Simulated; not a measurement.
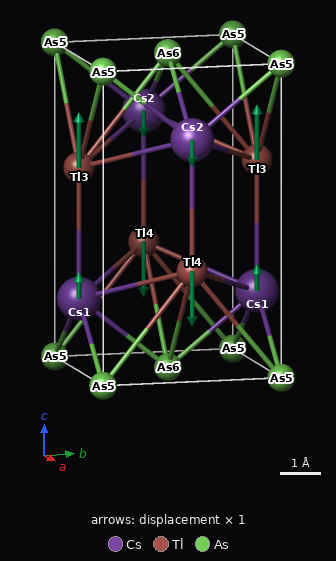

A relaxation of a crystal of CsTlAs (built on the LaSF type) (coarse preliminary run). The starting structure is drawn; green arrows show the displacements (the part carried along by the change of the cell is left out), at their true length.

A ball-and-stick model of the cell of the calculation, seen slightly off an axis.

Case: LaSF type (P4/nmm, No. 129).

The calculation used DFT PBE, scalar-relativistic, plane waves, PAW. Settings: plane-wave cutoff 420 eV; k-point mesh 4 × 4 × 2; occupations gaussian; smearing width 0.1 eV; no spin polarisation; cell and atoms relaxed; force threshold 0.04 eV/Å; at most 70 steps.

Q: What happened in the run?

A: Over 11 accepted moves (12 points after the start) the energy falls by 5.166 eV per cell of the calculation. The largest force component goes from 1.5 to 0.0036 eV/Å. Pressure: 10.82 GPa at the start and 0.14 GPa at the end. At 1 point the geometry stayed and the basis and grid were re-selected for the new cell (energy shift of 15.1 meV per cell of the calculation at most each time). The largest moves relative to the cell, 1.42 Å, are those of Tl3 and Tl4. Tl3 goes along +c. By element the largest moves are Tl 1.42 Å, Cs 0.69 Å. As stays in place. The drawn cell changes as follows: a = b 4.640 → 5.076 Å (+9.4 %), c 8.005 → 8.855 Å (+10.6 %); the volume changes by +32.4 %. Among the contacts that change: Cs1–Tl3 3.342 → 4.422 Å, Cs1–As5 2.964 → 3.731 Å, Tl3–As5 3.650 → 3.054 Å, Cs1–Tl4 3.422 → 3.736 Å. Near contacts open, among them: Cs1–Tl3 (3.34 → 4.42 Å), Cs2–Tl4 (3.34 → 4.42 Å). Among the angles between lasting bonds that change: Cs1–As5–Cs1 103.0° → 85.7°, Cs1–As5–Cs2 112.8° → 122.5°. The space group stays P4/nmm (No. 129). The run took 84 s on 1 thread of Arm Neoverse V2, on a shared host, peak memory 0.5 GiB.

Limits of the set-up: the k-point mesh may be coarse for a cell with partly filled bands.
